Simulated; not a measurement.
# TiC/AlN/NbN: predicting the conductance of a thicker barrier

Set-up. Plane waves with PAW datasets, PBE. Interfaces are relaxed in a short slab (with D3(BJ) where the barrier is layered), set between ideal electrode layers that go on as semi-infinite leads, and the zero-bias conductance G at 300 K comes from T(E) on a typed mesh. The error is the largest of the program's estimates from energy step, mesh, the leads' potential steps and neutrality; its separate bound for narrow resonances between the energies solved isn't counted and can be far larger. The lower electrode is TiC (rock salt 001), the upper NbN (rock salt 001) and the barrier AlN (zinc blende 001), on a net of side 3.087 Å; d is the distance between the electrodes' last planes.

What is known so far:

| planes in the barrier | d (Å) | G (S/m²) | error (%) | lead step (meV) |
| --- | --- | --- | --- | --- |
| 4 | 7.28 | 3.08e12 | 42 | 7 |
| 6 | 9.50 | 4.68e11 | 60 | 7 |

Q: A further run has 8 planes, d = 11.72 Å. Fit G ∝ exp(−βd) to the rows shown and predict its conductance.

A: Through two points, β = ln(3.08e12 / 4.68e11) / (9.50 − 7.28) = 1.88 / 2.22 = 0.849 Å⁻¹. From the last point shown, G = 4.68e11 × exp(−0.849 × 2.22) = 7.10e10 S/m².

What the calculation gave: The run gave 1.34e11 S/m², with an error estimate of 40 % and a lead step of 7 meV. The prediction is 0.529 times that, too low by 47 %. That lies within the runs' own error estimates, carried through the fit.

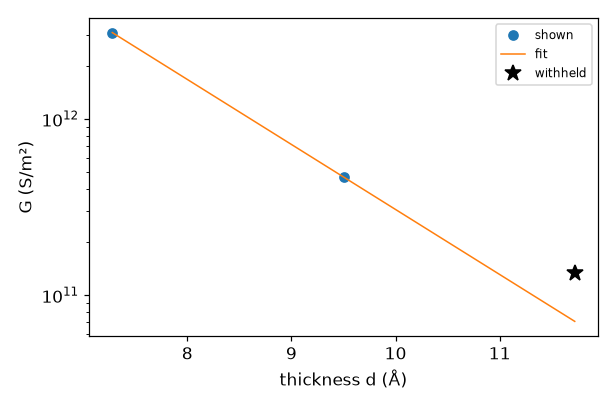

Fit and withheld run.

Caveats: The interfaces are ideal, one cell wide, strained to a common net and relaxed from one registry with their symmetry kept. PBE's gaps are too small, so true decay constants are likely larger where the Fermi level lies deep in a gap. No spin-orbit coupling, phonons, disorder or image charges enter. The rows shown are chosen by tests on error estimates (under 100 to 120 %), lead steps (under 150 meV, though the program warns over 25), intact interfaces and, for fits, a steady trend in the rows shown; the data set holds 414 series of this kind, and not all pass.

Wall times in the study that this comes from, which may hold more runs than are used here (PBE, cutoff 420 eV), all on 4 threads of Arm Neoverse V1, shared host:

| run | formula | atoms | k-mesh | wall time |
| --- | --- | --- | --- | --- |
| cell relaxation | TiC | 4 | 12×12×7 | 5.3 s |
| cell relaxation | NbN | 4 | 12×12×7 | 4.9 s |
| relaxation of atoms | TiNbAlCN2 | 24 | 8×8×1 | 3.3 min |
| SCF and transmission | Ti6Nb6AlC6N7 | 52 | 10×10×1 | 13 min |
| SCF and transmission | Ti4Nb4AlC4N5 | 54 | 10×10×1 | 16 min |
| SCF and transmission | Ti3Nb3AlC3N4 | 56 | 10×10×1 | 16 min |
